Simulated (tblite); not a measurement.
**Geometry relaxation of C$_{3}$H$_{10}$F$_{2}$SeSi$_{2}$ (part 1 of 4)**

System: C$_{3}$H$_{10}$F$_{2}$SeSi$_{2}$.
Method: GFN2-xTB geometry optimisation, gas phase (tblite 0.8.0).

It belongs to a series of runs on one base structure; here: H on Si replaced by CH2F.

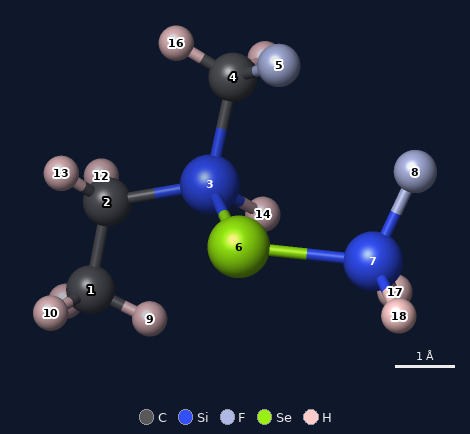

Fig. 1: The starting structure (ball-and-stick view, seen at a tilt; atoms are numbered from 1 in the order of the input). Bond lengths as drawn: C–C 1.53 Å, C–F 1.40 Å, C–H 1.11 to 1.13 Å, C–Si 1.86 to 1.87 Å, F–Si 1.69 Å, H–Si 1.46 to 1.49 Å and Se–Si 2.27 to 2.30 Å.

Input file:
```
{"job": {"kind": "relax", "xc": "GFN2-xTB", "basis": "xTB"}, "charge": 0, "multiplicity": 1}
C     -2.387800    -1.336400    -0.503900
C     -2.003300     0.107800    -0.192900
Si    -0.183200     0.397800    -0.456700
C      0.327000     2.163300    -0.098500
F      1.566300     2.189100     0.549500
Se     1.141100    -0.981600     0.759700
Si     3.136300    -1.075500    -0.371000
F      3.911700     0.425100    -0.239600
H     -1.522900    -1.758700    -1.064700
H     -2.620500    -1.920900     0.416700
H     -3.256800    -1.361300    -1.210700
H     -2.562400     0.723800    -0.922200
H     -2.366300     0.409000     0.819600
H      0.071500     0.164400    -1.901300
H      0.377200     2.681100    -1.079500
H     -0.438500     2.643000     0.576200
H      2.804800    -1.304400    -1.775500
H      3.997100    -2.159000     0.153500
```

The first line tells a small driver script what to run in tblite; the rest is the geometry in Å.

Command:
```bash
OMP_NUM_THREADS=1 python <driver script> task.json out
```

Log:
```
step      E/eV     max force
  0    -753.85061    2.157
  1    -754.06497    1.308
  2    -754.15920    1.000
  3    -754.19335    0.673
  4    -754.24538    0.350
  5    -754.25733    0.328
  6    -754.27961    0.286
  7    -754.28870    0.237
  8    -754.29955    0.195
  9    -754.30565    0.167
 10    -754.31090    0.201
 11    -754.31486    0.186
 12    -754.31864    0.176
 13    -754.32151    0.132
 14    -754.32349    0.106
 15    -754.32516    0.118
 16    -754.32718    0.129
 17    -754.32959    0.113
 18    -754.33191    0.118
 19    -754.33368    0.086
 20    -754.33499    0.101
 21    -754.33625    0.093
 22    -754.33776    0.099
 23    -754.33952    0.115
 24    -754.34150    0.110
 25    -754.34378    0.142
 26    -754.34642    0.186
 27    -754.34921    0.149
 28    -754.35194    0.128
 29    -754.35462    0.125
 30    -754.35765    0.207
 31    -754.36176    0.262
 32    -754.36763    0.233
 33    -754.37502    0.218
 34    -754.38384    0.245
 35    -754.38903    0.446
 36    -754.36829    0.906
 37    -754.40682    0.416
 38    -754.41295    0.249
 39    -754.42551    0.253
 40    -754.42971    0.235
 41    -754.43464    0.196
 42    -754.44026    0.140
 43    -754.44435    0.125
 44    -754.44744    0.118
 45    -754.44907    0.121
 46    -754.45032    0.111
 47    -754.45160    0.082
 48    -754.45360    0.078
 49    -754.45452    0.064
 50    -754.45547    0.075
 51    -754.45619    0.069
 52    -754.45703    0.071
 53    -754.45780    0.059
 54    -754.45836    0.055
 55    -754.45874    0.039
 56    -754.45902    0.043
 57    -754.45928    0.038
 58    -754.45953    0.035
 59    -754.45982    0.039
 60    -754.46021    0.050
 61    -754.46084    0.081
 62    -754.46175    0.094
 63    -754.46268    0.070
 64    -754.46328    0.050
 65    -754.46362    0.036
 66    -754.46385    0.038
 67    -754.46408    0.036
 68    -754.46434    0.034
 69    -754.46466    0.046
 70    -754.46511    0.052
 71    -754.46583    0.068
 72    -754.46685    0.081
 73    -754.46788    0.075
 74    -754.46880    0.079
 75    -754.46976    0.068
 76    -754.47062    0.092
 77    -754.47163    0.092
 78    -754.47294    0.071
 79    -754.47525    0.183
 80    -754.47630    0.083
 81    -754.47764    0.091
 82    -754.47922    0.137
 83    -754.48009    0.095
 84    -754.48093    0.070
 85    -754.48243    0.130
 86    -754.48327    0.062
 87    -754.48393    0.054
 88    -754.48549    0.109
 89    -754.48667    0.103
 90    -754.48937    0.142
 91    -754.49248    0.107
 92    -754.49339    0.291
 93    -754.49607    0.108
 94    -754.49773    0.072
 95    -754.49852    0.100
 96    -754.49920    0.078
 97    -754.50039    0.084
 98    -754.50245    0.075
 99    -754.50281    0.178
100    -754.50400    0.132
101    -754.50459    0.043
102    -754.50487    0.041
103    -754.50545    0.061
104    -754.50586    0.064
105    -754.50626    0.057
106    -754.50659    0.053
107    -754.50699    0.050
108    -754.50754    0.065
109    -754.50816    0.081
110    -754.50873    0.071
111    -754.50928    0.066
112    -754.50986    0.073
113    -754.51047    0.102
114    -754.51135    0.094
115    -754.51251    0.091
116    -754.51334    0.059
117    -754.51372    0.055
118    -754.51416    0.059
119    -754.51472    0.060
120    -754.51558    0.078
121    -754.51643    0.109
122    -754.51730    0.086
123    -754.51811    0.066
124    -754.51871    0.050
125    -754.51904    0.043
126    -754.51950    0.038
127    -754.51973    0.035
128    -754.51995    0.051
129    -754.52025    0.055
130    -754.52072    0.053
131    -754.52127    0.038
132    -754.52173    0.040
133    -754.52204    0.038
134    -754.52234    0.064
135    -754.52219    0.099
136    -754.52307    0.052
137    -754.52349    0.056
138    -754.52479    0.060
139    -754.52549    0.064
140    -754.52651    0.083
141    -754.52725    0.060
142    -754.52803    0.056
143    -754.52852    0.061
144    -754.52963    0.069
145    -754.53104    0.062
146    -754.53202    0.145
147    -754.53342    0.121
148    -754.53501    0.096
149    -754.53755    0.084
150    -754.53950    0.099
151    -754.54112    0.130
152    -754.54257    0.094
153    -754.54367    0.060
154    -754.54448    0.059
155    -754.54533    0.054
156    -754.54708    0.077
157    -754.54808    0.062
158    -754.54859    0.064
159    -754.54898    0.042
160    -754.54948    0.046
161    -754.55027    0.045
162    -754.55081    0.047
163    -754.55134    0.048
164    -754.55186    0.052
165    -754.55248    0.051
166    -754.55323    0.055
167    -754.55419    0.063
168    -754.55524    0.065
169    -754.55613    0.063
170    -754.55681    0.061
171    -754.55740    0.053
172    -754.55803    0.063
173    -754.55872    0.059
174    -754.55943    0.045
175    -754.55989    0.050
176    -754.56038    0.046
177    -754.56084    0.049
178    -754.56124    0.036
179    -754.56151    0.037
180    -754.56170    0.029
181    -754.56189    0.034
182    -754.56209    0.029
183    -754.56224    0.030
184    -754.56233    0.025
185    -754.56240    0.020
186    -754.56246    0.018
187    -754.56253    0.020
188    -754.56261    0.023
189    -754.56267    0.018
190    -754.56271    0.016
191    -754.56274    0.016
192    -754.56277    0.018
193    -754.56280    0.017
194    -754.56282    0.015
195    -754.56285    0.011
196    -754.56288    0.018
197    -754.56292    0.021
198    -754.56296    0.017
199    -754.56300    0.014
200    -754.56304    0.015
201    -754.56308    0.020
202    -754.56314    0.025
203    -754.56323    0.025
204    -754.56335    0.027
205    -754.56353    0.043
206    -754.56377    0.054
207    -754.56412    0.059
208    -754.56466    0.059
209    -754.56548    0.071
210    -754.56667    0.089
211    -754.56735    0.181
212    -754.56694    0.151
213    -754.57002    0.079
214    -754.57088    0.078
215    -754.57199    0.065
216    -754.57244    0.195
217    -754.57368    0.078
218    -754.56953    0.296
219    -754.57514    0.042
220    -754.57591    0.062
221    -754.57633    0.151
222    -754.57742    0.052
223    -754.57787    0.043
224    -754.57849    0.159
225    -754.57960    0.095
226    -754.58012    0.049
227    -754.58081    0.074
228    -754.58134    0.057
229    -754.58206    0.065
230    -754.58270    0.057
231    -754.58410    0.085
232    -754.58517    0.098
233    -754.58589    0.086
234    -754.58641    0.066
235    -754.58684    0.097
236    -754.58746    0.055
237    -754.58799    0.048
238    -754.58832    0.056
239    -754.58870    0.055
240    -754.58912    0.060
241    -754.58948    0.044
242    -754.58975    0.052
243    -754.59007    0.044
244    -754.59035    0.094
245    -754.59064    0.045
246    -754.59096    0.029
247    -754.59119    0.027
248    -754.59128    0.024
249    -754.59141    0.022
250    -754.59150    0.027
251    -754.59163    0.029
252    -754.59179    0.028
253    -754.59202    0.041
254    -754.59229    0.043
255    -754.59259    0.038
256    -754.59291    0.046
257    -754.59320    0.042
258    -754.59341    0.030
259    -754.59358    0.033
260    -754.59371    0.033
261    -754.59382    0.036
262    -754.59392    0.030
263    -754.59402    0.023
264    -754.59408    0.016
265    -754.59416    0.013
266    -754.59426    0.015
267    -754.59431    0.014
268    -754.59436    0.017
269    -754.59440    0.018
270    -754.59444    0.015
271    -754.59447    0.011
272    -754.59451    0.014
273    -754.59454    0.016
274    -754.59457    0.014
275    -754.59460    0.013
276    -754.59462    0.012
277    -754.59465    0.010
```

Trajectory as extended XYZ (Å, eV, eV/Å), 45 of the 278 frames kept, from step=0 to step=277:
```
18
Properties=species:S:1:pos:R:3:forces:R:3 step=0 energy=-753.85061
C    -2.3878   -1.3364   -0.5039   -0.0290  -0.5030  -0.5610
C    -2.0033    0.1078   -0.1929   -1.4970   0.3980   0.4340
Si   -0.1832    0.3978   -0.4567    0.5690  -0.6830  -0.6170
C     0.3270    2.1633   -0.0985   -0.1880   0.8650   0.4860
F     1.5663    2.1891    0.5495   -0.8720   0.3230  -0.5780
Se    1.1411   -0.9816    0.7597    0.2740  -0.3760   0.2040
Si    3.1363   -1.0755   -0.3710    0.7110   1.2520   0.1350
F     3.9117    0.4251   -0.2396   -0.8490  -1.9680  -0.2430
H    -1.5229   -1.7587   -1.0647   -0.8000  -0.3050   0.5740
H    -2.6205   -1.9209    0.4167    0.3290   0.3750  -0.9330
H    -3.2568   -1.3613   -1.2107    0.6130  -0.1450   0.8410
H    -2.5624    0.7238   -0.9222    0.3370   0.0800   0.4610
H    -2.3663    0.4090    0.8196    0.2720  -0.2000  -0.7150
H     0.0715    0.1644   -1.9013    0.0530  -0.0640   0.1290
H     0.3772    2.6811   -1.0795    0.2900   0.1760   0.8860
H    -0.4385    2.6430    0.5762    0.9590  -0.0620  -0.5910
H     2.8048   -1.3044   -1.7755    0.1340   0.2420   0.0770
H     3.9971   -2.1590    0.1535   -0.3060   0.5960   0.0100
18
Properties=species:S:1:pos:R:3:forces:R:3 step=6 energy=-754.27961
C    -2.3913   -1.3396   -0.5279   -0.0660  -0.1410   0.0030
C    -2.0259    0.1140   -0.2069   -0.0780  -0.1730  -0.0260
Si   -0.1639    0.3527   -0.4784    0.1250   0.2000  -0.0400
C     0.3091    2.1730   -0.0985    0.1230   0.2450   0.0630
F     1.5372    2.2393    0.5189    0.0480  -0.0430   0.0430
Se    1.1692   -1.0380    0.7844   -0.2800  -0.0190   0.0570
Si    3.1022   -1.0721   -0.3772    0.1700   0.0060  -0.0710
F     3.8867    0.3185   -0.2606   -0.0390  -0.0710  -0.0310
H    -1.5702   -1.8435   -1.0377   -0.1220   0.0200  -0.0760
H    -2.5904   -1.9163    0.3713   -0.0080   0.0920   0.0640
H    -3.2705   -1.3953   -1.1665    0.0140  -0.0120   0.0540
H    -2.5558    0.7810   -0.8904    0.0750  -0.0180   0.0270
H    -2.3616    0.3868    0.7952    0.0960  -0.0870  -0.0530
H     0.0959    0.1364   -1.9159    0.0890  -0.0880   0.0690
H     0.4115    2.7568   -1.0138   -0.0630   0.0410  -0.0640
H    -0.3901    2.6894    0.5647   -0.0210  -0.0660  -0.0060
H     2.8255   -1.2537   -1.7873   -0.0250   0.0760  -0.1250
H     3.9738   -2.0830    0.1854   -0.0360   0.0370   0.1110
18
Properties=species:S:1:pos:R:3:forces:R:3 step=13 energy=-754.32151
C    -2.4032   -1.3571   -0.5297   -0.0150  -0.0680  -0.0190
C    -2.0070    0.0886   -0.2253   -0.0510   0.0240   0.0170
Si   -0.1517    0.3865   -0.4865    0.1100  -0.0610  -0.0410
C     0.3275    2.2096   -0.0985   -0.0090   0.0360   0.0310
F     1.5530    2.2624    0.5238    0.0020   0.0060  -0.0310
Se    1.1208   -1.0534    0.7676    0.0300  -0.0220  -0.0100
Si    3.0817   -1.0896   -0.3932   -0.0130   0.0960   0.0610
F     3.8766    0.2952   -0.2770   -0.0340   0.0290   0.0020
H    -1.6167   -1.8784   -1.0681    0.0300  -0.0320  -0.0320
H    -2.5872   -1.9010    0.3912    0.0390  -0.0480   0.0230
H    -3.3010   -1.4127   -1.1386   -0.0690   0.0670   0.0380
H    -2.5367    0.7735   -0.8859   -0.0520  -0.0040  -0.0550
H    -2.3220    0.3428    0.7847    0.0280   0.0380   0.0530
H     0.1503    0.1006   -1.8972    0.0690   0.0290  -0.0520
H     0.4132    2.8093   -1.0072    0.0060  -0.0020   0.0090
H    -0.3809    2.6977    0.5750   -0.0060   0.0040   0.0200
H     2.8239   -1.2104   -1.8161   -0.0220  -0.0330  -0.0360
H     3.9506   -2.0572    0.2398   -0.0440  -0.0600   0.0230
18
Properties=species:S:1:pos:R:3:forces:R:3 step=19 energy=-754.33368
C    -2.4083   -1.3687   -0.5272    0.0150   0.0420   0.0250
C    -1.9979    0.0789   -0.2336    0.0770   0.0280  -0.0250
Si   -0.1359    0.3872   -0.5078   -0.0190  -0.0060  -0.0070
C     0.3294    2.2183   -0.0942   -0.0030  -0.0470  -0.0250
F     1.5619    2.2766    0.5144   -0.0140  -0.0270   0.0060
Se    1.1130   -1.0675    0.7570   -0.0130   0.0380  -0.0060
Si    3.0767   -1.0756   -0.3902   -0.0670   0.0090   0.0320
F     3.8573    0.3167   -0.2796   -0.0150  -0.0130   0.0120
H    -1.6429   -1.8939   -1.0950   -0.0620   0.0230  -0.0340
H    -2.5633   -1.9173    0.3970    0.0400  -0.0230   0.0060
H    -3.3341   -1.3932   -1.0973    0.0080  -0.0550   0.0340
H    -2.5454    0.7493   -0.8981    0.0310   0.0190   0.0550
H    -2.2860    0.3416    0.7862   -0.0010   0.0110  -0.0820
H     0.2129    0.1073   -1.9134   -0.0040   0.0580   0.0260
H     0.4111    2.8263   -0.9982   -0.0470  -0.0030   0.0060
H    -0.3769    2.6978    0.5900    0.0240  -0.0390  -0.0160
H     2.8159   -1.2109   -1.8133    0.0170  -0.0130   0.0000
H     3.9038   -2.0666    0.2623    0.0340  -0.0030  -0.0070
18
Properties=species:S:1:pos:R:3:forces:R:3 step=25 energy=-754.34378
C    -2.4081   -1.3730   -0.5189    0.0060   0.0280  -0.0370
C    -1.9748    0.0747   -0.2528   -0.0510  -0.0080   0.0100
Si   -0.1162    0.3843   -0.5313   -0.1380   0.0310  -0.0100
C     0.3295    2.2095   -0.0986   -0.0160   0.0090   0.0110
F     1.5655    2.2686    0.5019    0.0300   0.0090  -0.0380
Se    1.0910   -1.0615    0.7580    0.0000  -0.0450   0.0790
Si    3.0514   -1.0672   -0.3745    0.0580  -0.0900  -0.0660
F     3.8265    0.3274   -0.2715    0.0010  -0.0010   0.0260
H    -1.6922   -1.8962   -1.1485    0.0170   0.0300  -0.0140
H    -2.5038   -1.9363    0.4073    0.0850   0.0770  -0.0300
H    -3.3684   -1.3991   -1.0288   -0.0330   0.0020   0.0630
H    -2.5358    0.7510   -0.8984    0.0480  -0.0210  -0.0810
H    -2.2502    0.3545    0.7640    0.0100  -0.0310   0.0500
H     0.2704    0.1506   -1.9294   -0.0160  -0.0160  -0.0540
H     0.3830    2.8372   -0.9908    0.0310  -0.0050  -0.0040
H    -0.3696    2.6704    0.6012   -0.0560  -0.0160   0.0500
H     2.8186   -1.2212   -1.8033   -0.0060   0.0070   0.0440
H     3.8745   -2.0675    0.2731    0.0290   0.0390   0.0030
18
Properties=species:S:1:pos:R:3:forces:R:3 step=31 energy=-754.36176
C    -2.4054   -1.3633   -0.5214   -0.0040  -0.1160   0.0230
C    -1.9627    0.0786   -0.2821   -0.0440  -0.0080  -0.0350
Si   -0.1164    0.3807   -0.5713    0.2460  -0.0420   0.0790
C     0.3154    2.1956   -0.0984    0.0240   0.0350   0.0100
F     1.5722    2.2558    0.4585   -0.0090   0.0060   0.0400
Se    1.0631   -1.0616    0.7788   -0.0120   0.0160  -0.1330
Si    3.0270   -1.0825   -0.3545    0.0690  -0.0160   0.0150
F     3.7760    0.3263   -0.2415    0.0120  -0.0220   0.0000
H    -1.7669   -1.8662   -1.2443   -0.0490   0.0510  -0.0640
H    -2.3486   -1.9259    0.4068    0.0500  -0.0380  -0.0080
H    -3.4324   -1.4143   -0.8827    0.0690   0.0500   0.0610
H    -2.5056    0.7506   -0.9415   -0.1270   0.0530  -0.0420
H    -2.2105    0.3592    0.7416   -0.1010   0.0650  -0.0160
H     0.3245    0.2089   -1.9659   -0.0700  -0.1020   0.0200
H     0.3466    2.8482   -0.9734   -0.0750   0.0290   0.0130
H    -0.3753    2.6144    0.6386    0.0510   0.0280  -0.0090
H     2.8148   -1.2394   -1.7853   -0.0300  -0.0060   0.0370
H     3.8754   -2.0588    0.2968    0.0010   0.0170   0.0110
18
Properties=species:S:1:pos:R:3:forces:R:3 step=38 energy=-754.41295
C    -2.3834   -1.3516   -0.5156    0.0310   0.0540  -0.0440
C    -1.9553    0.0989   -0.3438   -0.0210   0.0620   0.0700
Si   -0.0856    0.3717   -0.5986   -0.2280   0.0920  -0.0390
C     0.3043    2.1871   -0.0877    0.0290   0.0190   0.0230
F     1.5841    2.2646    0.4109    0.0340   0.0630   0.0000
Se    1.0435   -1.0940    0.7514   -0.0190  -0.0670   0.0090
Si    3.0382   -1.1194   -0.3255   -0.0750   0.0840   0.0560
F     3.7280    0.3145   -0.1925    0.0950   0.0290  -0.0430
H    -1.9289   -1.7769   -1.4056   -0.0650  -0.0980  -0.0210
H    -2.0643   -1.9238    0.3541    0.0020  -0.0740  -0.1270
H    -3.4664   -1.4177   -0.6075    0.0520  -0.0830   0.0500
H    -2.5187    0.7380   -1.0266    0.0930  -0.0340  -0.0120
H    -2.2326    0.3973    0.6674   -0.0050   0.1570   0.0220
H     0.3335    0.1995   -2.0031   -0.0170  -0.0610   0.0940
H     0.2574    2.8821   -0.9292    0.0020  -0.0280  -0.0100
H    -0.3569    2.5569    0.7004    0.0110  -0.0230   0.0210
H     2.7841   -1.2732   -1.7459    0.0790  -0.0430  -0.0490
H     3.9102   -2.0479    0.3560    0.0010  -0.0480   0.0000
```

Timing: the GFN2-xTB geometry optimisation behind this (18 atoms in its input) took 4.7 s of wall time on one thread of Arm Neoverse N1, with a peak memory of 0.18 GiB. The host was shared, so the time is rough.
